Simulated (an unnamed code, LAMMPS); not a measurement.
# Aqueous K+ and HSO4-, 6.0 mol of salt per kg of water at 300 K (173 atoms) in motion, part 2 of 3

Aim: follow aqueous K+ and HSO4-, 6.0 mol of salt per kg of water at 300 K (173 atoms) for a short time with forces from DFT, then look at structure and electrons in the last frame.

unnamed code; Kohn-Sham DFT, revPBE+D3(BJ), PAW (set soft_2), plane waves.

The cell: 66 O, 5 S, 97 H and 5 K. The network of contacts between molecules at the start is that of the classical potential that made the cell. The concentration wasn't checked against solubility and may exceed it. The density was typed from a rule of thumb and may lie off the real one at this temperature. Sampling is at Γ alone, for a cell whose shortest periodic width is 12 Å.

So far. Step 3 (Single point at the start): The r.m.s. force component of 0.77 eV/Å sets the starting point.

**4. Dynamics at 300 K**

A Langevin thermostat couples each atom to a heat bath, at the price of damped dynamics. The time step is 0.5 fs, short enough for the stretching of bonds to hydrogen.

Input file input.yaml:

```yaml
crystal:
  lattice:
    - [12.06008, 0.0, 0.0]
    - [0.0, 12.06008, 0.0]
    - [0.0, 0.0, 12.06008]
  atoms:
    [... the 173 atom lines of step 3 ...]
kpoints:
  mp_grid: { grid: [1, 1, 1] }
hamiltonian:
  xc: revpbe
  dispersion: d3bj
scf:
  occupations: { method: fixed }
output:
  forces: true
md:
  timestep: 0.5
  n_steps: 220
  ensemble: nvt_langevin
  temperature: 300
  initial_velocities: maxwell_boltzmann
  seed: 7382
```

Launch:

```sh
dft run input.yaml --threads 4 --pin off --max-ram 8192MiB --backend cpu --events-out ev --progress --plain --runs-dir out
```

Numbers of over 12 decimals in the logs are rounded to 6 here.

The log of the run:

```text
Warning: md: disabling space-group detection — thermal motion breaks the input geometry's symmetry, so no spatial operation reduces the k-mesh or symmetrises the density; time reversal is kept, so that k and −k are solved as one point where they differ and the mesh holds both, and exact exchange and, on two spinor components, a DFT+U term hold to it where the run has them: [...]
[...]
Crystal: 173 atoms, lattice volume = 1754.085 Å³
Basis set: ecut = 420 eV, 34457 PW (Γ), exchange–correlation on 162×162×162 points (8 copies of the dense FFT grid, shifted against one another)
Bands: 457, of which v1, the nominal top of the filled ones, is band 284 counted from 1 (283 counted from 0)
Symmetry: 1 space group operations
k-points: 1
[...]
SCF iter   1: F=—  HF=-51345.320703 eV  |F-HF|=—  |Δ(HF+E_count)|=         —  Δρ=4.42e-3  dr2=3.82e-1  ethr=1.77e-3  ⟨swp⟩=5.0  Hψ=1596  notcnv=0  defer=168
[...]
SCF iter   9: F=-51345.151407 eV  HF=-51345.151407 eV  |F-HF|=8.48e-8  |Δ(HF+E_count)|=   2.32e-7  Δρ=2.32e-6  dr2=7.79e-8  ethr=1.76e-11  ⟨swp⟩=3.0  Hψ=1364  notcnv=0
SCF 1 converged in 9 iterations: F = -51345.151407 eV  dr2 = 7.79e-8
[...]
md step     0: t =     0.00 fs  T =   298.3 K  F+E_penalty+E_count = -51345.15140725 eV  E_kin = 6.669816 eV  (9 SCF iters)
[... from here on, the SCF cycles and remarks between the steps are left out ...]
md step     1: t =     0.50 fs  T =   297.6 K  F+E_penalty+E_count = -51345.16500498 eV  E_kin = 6.655660 eV  (8 SCF iters)
md step     2: t =     1.00 fs  T =   299.5 K  F+E_penalty+E_count = -51345.17906411 eV  E_kin = 6.697589 eV  (8 SCF iters)
md step     3: t =     1.50 fs  T =   300.2 K  F+E_penalty+E_count = -51345.19036994 eV  E_kin = 6.712581 eV  (8 SCF iters)
md step     4: t =     2.00 fs  T =   303.3 K  F+E_penalty+E_count = -51345.22428376 eV  E_kin = 6.781846 eV  (8 SCF iters)
md step     5: t =     2.50 fs  T =   310.1 K  F+E_penalty+E_count = -51345.33293536 eV  E_kin = 6.934600 eV  (6 SCF iters)
md step     6: t =     3.00 fs  T =   323.5 K  F+E_penalty+E_count = -51345.56103410 eV  E_kin = 7.234111 eV  (6 SCF iters)
md step     7: t =     3.50 fs  T =   337.0 K  F+E_penalty+E_count = -51345.89081842 eV  E_kin = 7.536606 eV  (6 SCF iters)
md step     8: t =     4.00 fs  T =   350.5 K  F+E_penalty+E_count = -51346.23536246 eV  E_kin = 7.838461 eV  (6 SCF iters)
md step     9: t =     4.50 fs  T =   361.3 K  F+E_penalty+E_count = -51346.49133411 eV  E_kin = 8.080069 eV  (6 SCF iters)
md step    10: t =     5.00 fs  T =   365.8 K  F+E_penalty+E_count = -51346.59681017 eV  E_kin = 8.180427 eV  (8 SCF iters, 3 dispersion substeps)
md step    11: t =     5.50 fs  T =   364.8 K  F+E_penalty+E_count = -51346.55711991 eV  E_kin = 8.157175 eV  (6 SCF iters, 3 dispersion substeps)
md step    12: t =     6.00 fs  T =   351.7 K  F+E_penalty+E_count = -51346.45281145 eV  E_kin = 7.865383 eV  (6 SCF iters, 3 dispersion substeps)
md step    13: t =     6.50 fs  T =   345.4 K  F+E_penalty+E_count = -51346.37738761 eV  E_kin = 7.723335 eV  (6 SCF iters, 3 dispersion substeps)
md step    14: t =     7.00 fs  T =   345.5 K  F+E_penalty+E_count = -51346.36447445 eV  E_kin = 7.725616 eV  (6 SCF iters, 3 dispersion substeps)
md step    15: t =     7.50 fs  T =   343.5 K  F+E_penalty+E_count = -51346.39213184 eV  E_kin = 7.681294 eV  (6 SCF iters, 3 dispersion substeps)
md step    16: t =     8.00 fs  T =   342.8 K  F+E_penalty+E_count = -51346.41789997 eV  E_kin = 7.666325 eV  (6 SCF iters, 3 dispersion substeps)
md step    17: t =     8.50 fs  T =   341.3 K  F+E_penalty+E_count = -51346.43023208 eV  E_kin = 7.632444 eV  (6 SCF iters, 3 dispersion substeps)
md step    18: t =     9.00 fs  T =   337.3 K  F+E_penalty+E_count = -51346.43261209 eV  E_kin = 7.543576 eV  (6 SCF iters, 3 dispersion substeps)
md step    19: t =     9.50 fs  T =   340.1 K  F+E_penalty+E_count = -51346.42125508 eV  E_kin = 7.604900 eV  (6 SCF iters, 3 dispersion substeps)
md step    20: t =    10.00 fs  T =   335.5 K  F+E_penalty+E_count = -51346.39025606 eV  E_kin = 7.502022 eV  (8 SCF iters, 3 dispersion substeps)
md step    21: t =    10.50 fs  T =   335.4 K  F+E_penalty+E_count = -51346.33860104 eV  E_kin = 7.500872 eV  (6 SCF iters, 3 dispersion substeps)
md step    22: t =    11.00 fs  T =   337.3 K  F+E_penalty+E_count = -51346.26687719 eV  E_kin = 7.542344 eV  (6 SCF iters, 3 dispersion substeps)
md step    23: t =    11.50 fs  T =   337.4 K  F+E_penalty+E_count = -51346.19460173 eV  E_kin = 7.544491 eV  (6 SCF iters, 3 dispersion substeps)
md step    24: t =    12.00 fs  T =   334.6 K  F+E_penalty+E_count = -51346.17218469 eV  E_kin = 7.482435 eV  (6 SCF iters, 3 dispersion substeps)
md step    25: t =    12.50 fs  T =   338.5 K  F+E_penalty+E_count = -51346.26253800 eV  E_kin = 7.569532 eV  (6 SCF iters, 3 dispersion substeps)
md step    26: t =    13.00 fs  T =   345.6 K  F+E_penalty+E_count = -51346.46571254 eV  E_kin = 7.728392 eV  (6 SCF iters, 3 dispersion substeps)
md step    27: t =    13.50 fs  T =   358.1 K  F+E_penalty+E_count = -51346.70774321 eV  E_kin = 8.008667 eV  (6 SCF iters, 3 dispersion substeps)
md step    28: t =    14.00 fs  T =   364.5 K  F+E_penalty+E_count = -51346.89192586 eV  E_kin = 8.151763 eV  (6 SCF iters, 3 dispersion substeps)
md step    29: t =    14.50 fs  T =   363.6 K  F+E_penalty+E_count = -51346.96063567 eV  E_kin = 8.131311 eV  (6 SCF iters, 3 dispersion substeps)
md step    30: t =    15.00 fs  T =   355.3 K  F+E_penalty+E_count = -51346.91425837 eV  E_kin = 7.944279 eV  (8 SCF iters, 3 dispersion substeps)
md step    31: t =    15.50 fs  T =   347.5 K  F+E_penalty+E_count = -51346.80455049 eV  E_kin = 7.770888 eV  (6 SCF iters, 3 dispersion substeps)
md step    32: t =    16.00 fs  T =   343.1 K  F+E_penalty+E_count = -51346.69605934 eV  E_kin = 7.671786 eV  (6 SCF iters, 3 dispersion substeps)
md step    33: t =    16.50 fs  T =   343.3 K  F+E_penalty+E_count = -51346.62994525 eV  E_kin = 7.676762 eV  (6 SCF iters)
md step    34: t =    17.00 fs  T =   343.3 K  F+E_penalty+E_count = -51346.60415562 eV  E_kin = 7.677150 eV  (6 SCF iters)
md step    35: t =    17.50 fs  T =   344.3 K  F+E_penalty+E_count = -51346.62962029 eV  E_kin = 7.698770 eV  (6 SCF iters)
md step    36: t =    18.00 fs  T =   348.4 K  F+E_penalty+E_count = -51346.71845958 eV  E_kin = 7.791153 eV  (6 SCF iters)
md step    37: t =    18.50 fs  T =   353.7 K  F+E_penalty+E_count = -51346.85837243 eV  E_kin = 7.910124 eV  (6 SCF iters)
md step    38: t =    19.00 fs  T =   356.9 K  F+E_penalty+E_count = -51347.01566070 eV  E_kin = 7.979913 eV  (6 SCF iters)
md step    39: t =    19.50 fs  T =   359.6 K  F+E_penalty+E_count = -51347.15381375 eV  E_kin = 8.041899 eV  (6 SCF iters)
md step    40: t =    20.00 fs  T =   365.8 K  F+E_penalty+E_count = -51347.24417283 eV  E_kin = 8.179077 eV  (8 SCF iters)
md step    41: t =    20.50 fs  T =   363.3 K  F+E_penalty+E_count = -51347.27600752 eV  E_kin = 8.124576 eV  (6 SCF iters)
md step    42: t =    21.00 fs  T =   367.4 K  F+E_penalty+E_count = -51347.28102907 eV  E_kin = 8.215208 eV  (6 SCF iters)
md step    43: t =    21.50 fs  T =   371.9 K  F+E_penalty+E_count = -51347.29708950 eV  E_kin = 8.316112 eV  (6 SCF iters)
md step    44: t =    22.00 fs  T =   372.3 K  F+E_penalty+E_count = -51347.34656348 eV  E_kin = 8.325417 eV  (6 SCF iters)
md step    45: t =    22.50 fs  T =   381.5 K  F+E_penalty+E_count = -51347.42180085 eV  E_kin = 8.531540 eV  (6 SCF iters)
md step    46: t =    23.00 fs  T =   387.9 K  F+E_penalty+E_count = -51347.49286799 eV  E_kin = 8.673780 eV  (6 SCF iters)
[...]
md step   213: t =   106.50 fs  T =   333.1 K  F+E_penalty+E_count = -51348.10351232 eV  E_kin = 7.448171 eV  (6 SCF iters)
md step   214: t =   107.00 fs  T =   330.2 K  F+E_penalty+E_count = -51348.00604196 eV  E_kin = 7.384245 eV  (6 SCF iters)
md step   215: t =   107.50 fs  T =   334.7 K  F+E_penalty+E_count = -51348.00760073 eV  E_kin = 7.485325 eV  (6 SCF iters)
md step   216: t =   108.00 fs  T =   341.6 K  F+E_penalty+E_count = -51348.09104228 eV  E_kin = 7.639018 eV  (6 SCF iters)
md step   217: t =   108.50 fs  T =   345.5 K  F+E_penalty+E_count = -51348.21470614 eV  E_kin = 7.725674 eV  (6 SCF iters)
md step   218: t =   109.00 fs  T =   351.1 K  F+E_penalty+E_count = -51348.32856497 eV  E_kin = 7.851343 eV  (6 SCF iters)
md step   219: t =   109.50 fs  T =   354.7 K  F+E_penalty+E_count = -51348.37418986 eV  E_kin = 7.932795 eV  (6 SCF iters)
md step   220: t =   110.00 fs  T =   353.4 K  F+E_penalty+E_count = -51348.30943513 eV  E_kin = 7.903220 eV  (8 SCF iters)
SCF converged after 8 iterations
Free energy (F): -51348.309435 eV
[...]
Internal energy: -51348.309435 eV  (E = F + TS)
E sigma→0 (E₀):  -51348.309435 eV
Fermi energy:    -0.328175 eV
[...]
--- Forces (eV/Å), atoms counted from 1 ---
  atom   1  O      0.86631652     0.48879632     0.87199069
  atom   2  S     -0.95074897    -0.37381328     3.28267917
  atom   3  O      0.82142709     0.87990349    -2.99652232
  atom   4  O     -0.02803650     0.05355001    -0.63847517
  atom   5  O     -0.09210355    -0.35247849     0.15761040
  atom   6  H     -0.35345026    -0.31523808    -0.38590994
  atom   7  O      0.29759009    -0.28867285    -0.06509728
  atom   8  S     -0.71175809     0.58567023    -0.79713606
  atom   9  O     -0.22538861    -0.07616347    -0.14278256
  atom  10  O      0.05534103    -0.27345609     0.28095409
  atom  11  O      0.94873240     0.44241963     0.50234792
  atom  12  H      0.07384795    -0.02528585     0.07437326
  atom  13  O     -0.48599348     0.15472043    -1.46231956
  atom  14  S      1.19126334    -0.27091119    -0.48256386
[...]
atom 172  K     -0.09710970    -0.04736471    -0.22128315
  atom 173  K      0.22176636     0.30245251     0.23305165
  max |Σ_I F_I| component: 1.03e-4 eV/Å
--- MD trajectory: 220 steps, t = 0.0 → 110.0 fs ---
  final state: T = 353.4 K   F+E_penalty+E_count = -51348.30943513 eV   E_kin = 7.903220 eV
```

It took 47 min on 4 threads of Arm Neoverse V1, shared host; peak memory 2.2 GiB.

The program notes that it switched symmetry off.

The trajectory, sampled:

```tsv
time (fs)	T (K)	potential (meV/atom)
0.0	298	0.0
7.5	343	-7.2
14.5	364	-10.5
22.0	372	-12.7
29.5	348	-11.7
36.5	345	-12.9
44.0	356	-15.2
51.5	333	-14.9
58.5	313	-14.9
66.0	281	-11.1
73.5	300	-12.9
80.5	304	-13.2
88.0	303	-13.6
95.5	305	-15.6
102.5	302	-13.6
110.0	353	-18.3
```

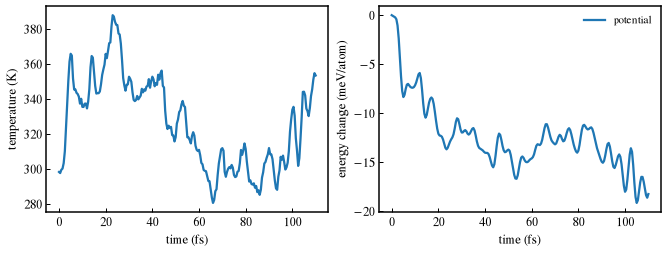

Temperature and energies against time.

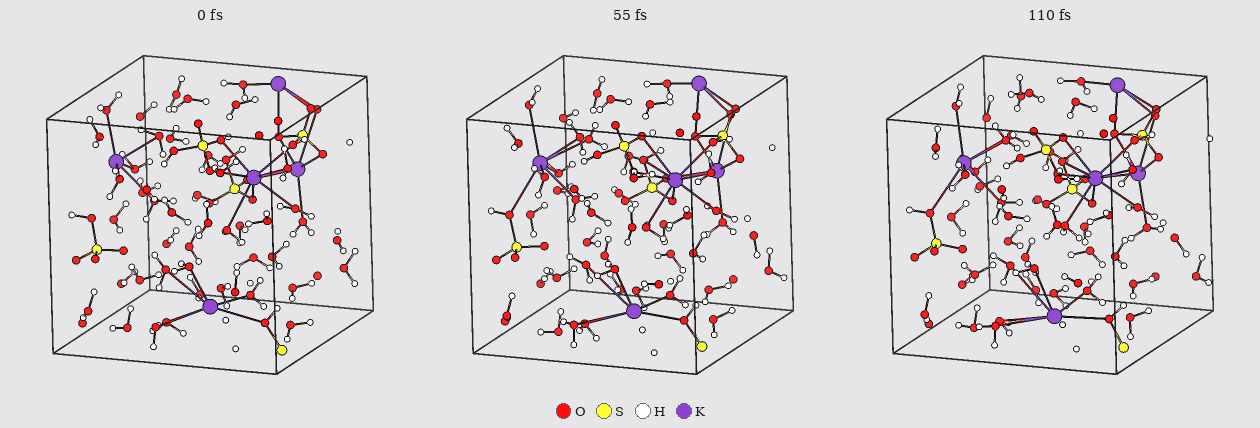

3 frames of the run. Bonds to atoms that aren't drawn are left out.

Mean square displacement from the first frame to the last: O 0.17 Å², S 0.052 Å², H 0.34 Å², K 0.15 Å².

The mean square displacement by time lag:

```tsv
time lag (fs)	H (Å²)	K (Å²)	O (Å²)	S (Å²)
10	0.0436	0.00234	0.00493	0.00215
20	0.110	0.00903	0.0169	0.00574
30	0.161	0.0198	0.0327	0.00872
40	0.179	0.0341	0.0502	0.0119
50	0.198	0.0509	0.0679	0.0150
```

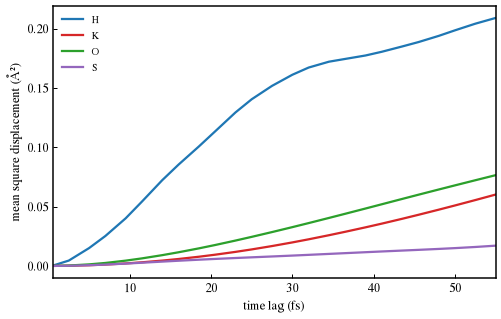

Mean square displacement against time lag.

The drift taken off is the plain mean over atoms, not the centre of mass, so with hydrogen in the cell the heavy atoms' values at short lags are too large.

Over the second half of 110 fs the temperature averages 308 K with swings of 16 K r.m.s. From first frame to last H has the largest mean square displacement, 0.34 Å² at the end; the farthest move is 1.32 Å. The run spans 0.11 ps, too short for its means to be equilibrium values.

**5. Distances and neighbours late in the run**

The g(r) is a mean over the second half; what follows it is taken at the last frame.

Bonds before and after, by the cutoffs listed below:

```tsv
pair	bonds before	bonds after	mean before (Å)	mean after (Å)	spread before (Å)	spread after (Å)
H-O	97	97	0.999	0.989	0.006	0.028
O-S	20	20	1.476	1.513	0.072	0.063
```

Density 1.43 g/cm³, 10.14 Å³ an atom.

Mean of 14 frames. Pair distribution functions g(r), in bins of 0.2 Å:

```tsv
r (Å)	total	H-H	H-O	H-K	H-S	O-O	O-K
0.90	3.40	0.00	7.95	0.00	0.00	0.00	0.00
1.10	1.25	0.00	2.93	0.00	0.00	0.00	0.00
1.30	0.01	0.01	0.01	0.00	0.00	0.00	0.00
1.50	1.21	2.32	0.31	0.00	0.00	0.00	0.00
1.70	0.68	0.52	1.04	0.00	0.00	0.00	0.00
1.90	0.42	0.32	0.73	0.00	0.00	0.00	0.00
2.10	0.55	1.00	0.47	0.00	1.22	0.00	0.00
2.30	0.61	1.36	0.33	0.00	0.32	0.20	0.00
2.50	0.83	1.17	0.39	0.10	0.11	1.84	0.79
2.70	0.85	0.81	0.55	0.41	0.48	1.62	4.25
2.90	1.02	0.83	1.04	1.10	1.19	1.36	1.99
3.10	1.19	0.85	1.33	2.55	1.40	1.28	1.46
3.30	1.13	1.02	1.32	2.15	1.19	0.74	0.87
3.50	1.11	1.12	1.19	1.41	0.67	0.96	0.47
3.70	1.08	1.19	1.06	0.81	0.73	1.09	0.79
3.90	1.06	1.12	1.08	0.90	0.87	0.89	1.00
4.10	1.03	0.97	1.06	0.84	1.21	0.94	1.23
4.30	1.02	1.09	1.00	0.81	1.30	0.97	0.86
4.50	1.02	1.05	1.02	0.89	1.04	0.97	1.21
4.70	0.98	0.95	0.94	0.75	1.19	0.98	1.73
4.90	0.95	0.96	0.86	0.97	1.13	1.10	0.94
5.10	0.92	0.95	0.91	0.92	0.89	0.96	0.60
5.30	0.98	0.92	1.00	1.16	0.95	1.01	0.89
5.50	1.00	0.93	1.04	1.05	0.98	1.06	0.74
5.70	0.99	0.99	0.97	0.91	1.17	1.12	0.56
5.90	0.98	0.98	1.02	1.01	0.94	0.90	1.17
```

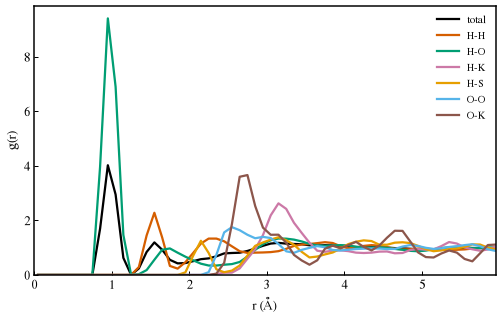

Pair distribution functions, lightly smoothed.

Bonds by pair of elements; cutoffs follow the first minimum of g(r), held within bounds set by covalent radii, and pairs that aren't listed don't count as bonded:

```tsv
pair A-B	cutoff (Å)	bonds	mean length (Å)	spread (Å)	shortest (Å)	B about A	A about B
H-O	1.21	97	0.989	0.028	0.933	1	1.47
O-K	3.15	29	2.82	0.137	2.60	0.439	5.8
O-S	2.09	20	1.51	0.063	1.42	0.303	4
```

The cutoff for O-K falls short of the minimum of g(r), so counts run low and odd coordinations can be artefacts.

How many atoms have how many bonded neighbours:

```tsv
element	mean	1	2	3	4	5	6
H	1	97	0	0	0	0	0
K	5.8	0	0	0	0	1	4
O	2.21	8	39	16	3	0	0
S	4	0	0	0	5	0	0
```

Bond angles, per cent of each kind in bins of 5°:

```tsv
angle (°)	O-K-O	H-O-H	H-O-K	O-S-O
50–55	1.4	0.0	0.0	0.0
55–60	2.9	0.0	0.0	0.0
60–65	2.9	0.0	0.0	0.0
65–70	10.0	0.0	2.4	0.0
70–75	4.3	0.0	0.0	0.0
75–80	8.6	0.0	4.8	0.0
80–85	5.7	0.0	2.4	0.0
85–90	5.7	0.0	4.8	0.0
90–95	7.1	8.7	2.4	0.0
95–100	5.7	26.1	7.1	3.3
100–105	2.9	30.4	9.5	16.7
105–110	7.1	30.4	21.4	30.0
110–115	5.7	2.2	11.9	30.0
115–120	2.9	2.2	4.8	20.0
120–125	1.4	0.0	9.5	0.0
125–130	4.3	0.0	4.8	0.0
130–135	4.3	0.0	4.8	0.0
135–140	2.9	0.0	4.8	0.0
140–145	4.3	0.0	0.0	0.0
145–150	2.9	0.0	0.0	0.0
150–155	1.4	0.0	0.0	0.0
155–160	2.9	0.0	2.4	0.0
160–165	1.4	0.0	0.0	0.0
165–170	1.4	0.0	2.4	0.0
```

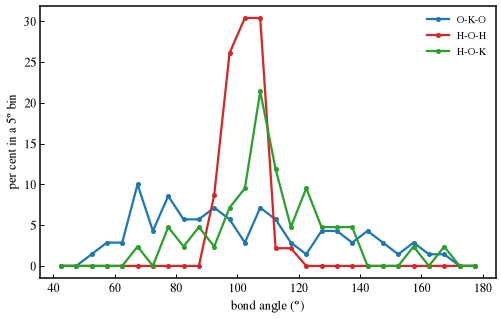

Distributions of the most common bond angles.

Bond angles (no mean is given where the spread exceeds 20°):

```tsv
angle	count	mean (°)	spread (°)
O-K-O	70	-	-
H-O-H	46	102	5.2
H-O-K	42	110	19.9
O-S-O	30	109	4.9
K-O-S	9	109	8.7
```

Hydrogen bonds between water molecules (O–O under 3.5 Å, H–O···O angle under 30°):

```tsv
hydrogen bonds to other water	molecules
0	1
1	6
2	14
3	17
4	7
5	1
```

First shells of the ions:

```tsv
ion	count	shell	mean number
K	5	water O within 3.6 A	4.8
```

Bond length by coordination (bonds to H left out):

```tsv
element	coordination	atoms	mean bond length (Å)
K	5	1	2.81
K	6	4	2.82
O	1	8	1.49
O	2	10	2.03
O	3	16	2.70
O	4	3	2.82
```

The 46 water molecules hold 2.57 hydrogen bonds each to other water on average, with a mean O–O distance of 2.84 Å. Ion shells in this frame: K 4.8 (water O within 3.6 Å).

[end of part 2 of 3]

[Logs are printed without paths, hosts, clocks, repeated set-up lines and the standing remarks that a program may print on its own settings, such as how far it seeks lower states.]

[Hosts, paths, dates, database ids (printed as entryN), source tags and the programs' standing remarks are cut or masked in the printed files.]
